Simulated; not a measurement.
## Electronic structure of C3H8O2Si (SMILES C=CO[SiH](C)O) in real space

Input file:

```
crystal:
  periodic: [false, false, false]
  atoms:
    - { symbol: C, position_ang: [0.1985, -2.9822, -0.1978] }
    - { symbol: C, position_ang: [0.2714, -1.7293, 0.3363] }
    - { symbol: O, position_ang: [-0.011, -0.5871, -0.3966] }
    - { symbol: Si, position_ang: [-0.60894, -0.75358, -1.97208] }
    - { symbol: C, position_ang: [-1.05269, 0.91618, -2.66012] }
    - { symbol: O, position_ang: [0.68917, -1.41769, -2.87453] }
    - { symbol: H, position_ang: [-0.1289, -3.0508, -1.2401] }
    - { symbol: H, position_ang: [0.3921, -3.8157, 0.36] }
    - { symbol: H, position_ang: [0.585, -1.5733, 1.4106] }
    - { symbol: H, position_ang: [-1.68959, -1.68152, -2.05048] }
    - { symbol: H, position_ang: [-1.3707, 0.78954, -3.7233] }
    - { symbol: H, position_ang: [-1.8891, 1.31702, -2.10684] }
    - { symbol: H, position_ang: [-0.18599, 1.65558, -2.68427] }
    - { symbol: H, position_ang: [1.60104, -1.07333, -2.69537] }
basis:
  gaussian: { orbitals: def2-SVP }
hamiltonian:
  xc: pbe
  dispersion: d4
relax:
  f_tol: 0.015
  max_steps: 40
output:
  orbitals: {}
```

Command:

```sh
dft run input.yaml --threads 2 --pin off --max-ram 3072MiB --backend cpu --events-out ev --progress --plain --runs-dir out
```

The fields are those of the run's last geometry, not of the input's.

Method: RKS PBE-D4/def2-SVP.

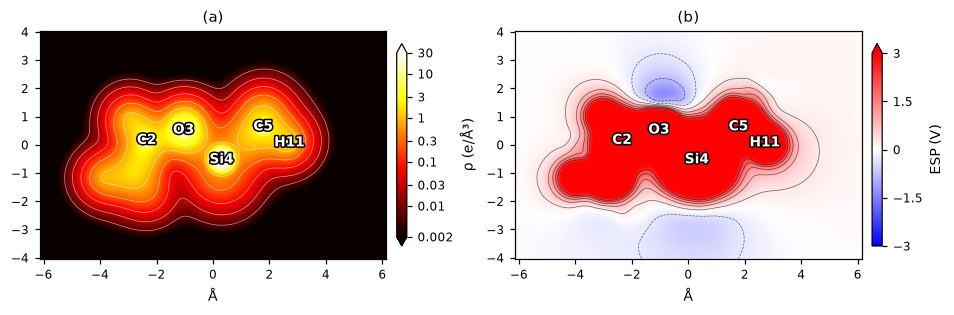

Figure 1. (a) electron density; (b) molecular electrostatic potential on the plane of atoms C2, O3 and Si4.

Question: What does the map show?

Answer:
- The section cuts through C, O, Si and H sites.
- C–O (1.36 Å): the density is about 2.2 e/Å³ at the midpoint, with its minimum of 1.9 e/Å³ about 0.5 Å from C.
- Si–O (1.70 Å): ρ is about 0.97 e/Å³ halfway.
- C–Si (1.87 Å): the density is about 0.97 e/Å³ at the midpoint.
- C–H (1.11 Å): ρ at the midpoint is about 1.8 e/Å³.
- In this plane, outside the dense part of the molecule, the potential is most negative (−1.3 V) near O3.

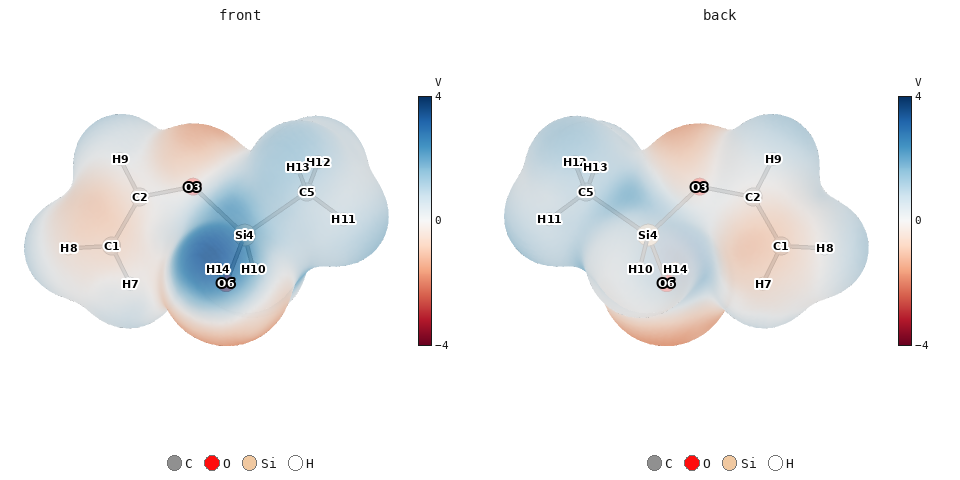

Figure 2. The molecular electrostatic potential painted on the density surface at 0.004 e/bohr³, seen from the front and from behind; red is negative and blue positive.

Question: Where is the surface potential most negative and most positive?

Answer: The most negative region (about −1.5 V) lies over O6, the most positive (about +3.2 V) over H14. O6 is a likely acceptor of a hydrogen bond.

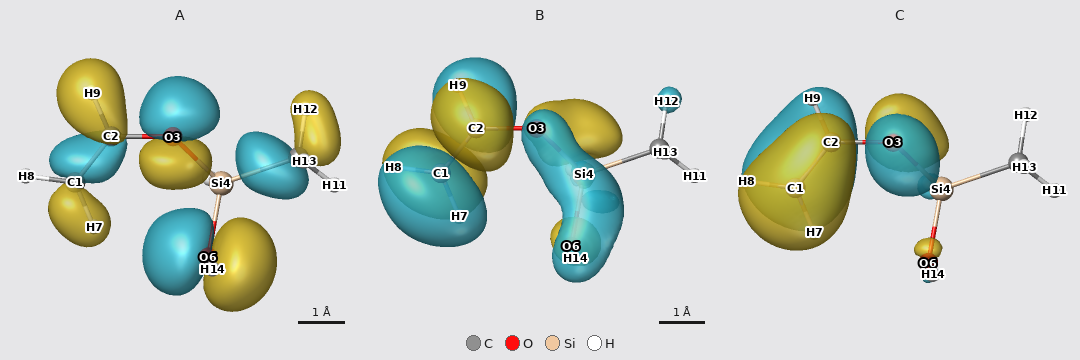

Figure 3. Three frontier orbitals at ±0.08 Å⁻³ᐟ² (yellow and cyan are the two phases), in no order.

Question: Order the three orbitals by energy and name them.

Answer: A is the HOMO−1 (−7.04 eV). It lies mainly on O6 (about 45 %) and O3 (about 20 %). C is the HOMO (−5.46 eV). By Hirshfeld shares it lies mainly on C1 (about 40 %), C2 (about 25 %) and O3 (about 20 %). B is the LUMO (−0.27 eV). Its weight (Hirshfeld) is mainly on C2 (about 35 %), C1 (about 30 %), Si4 (about 10 %) and O3 (about 5 %); π-antibonding (π*) across C2–C1.

Question: What is the HOMO–LUMO gap?

Answer: 5.19 eV between the orbital energies.

Cost: the PBE-D4/def2-SVP relaxation behind this (14 atoms in its input) took 31 s of wall time on 2 threads of AMD EPYC 7R43 (Zen 3), with a peak memory of 0.18 GiB. The host was shared, so the time is rough. The program was a development build.
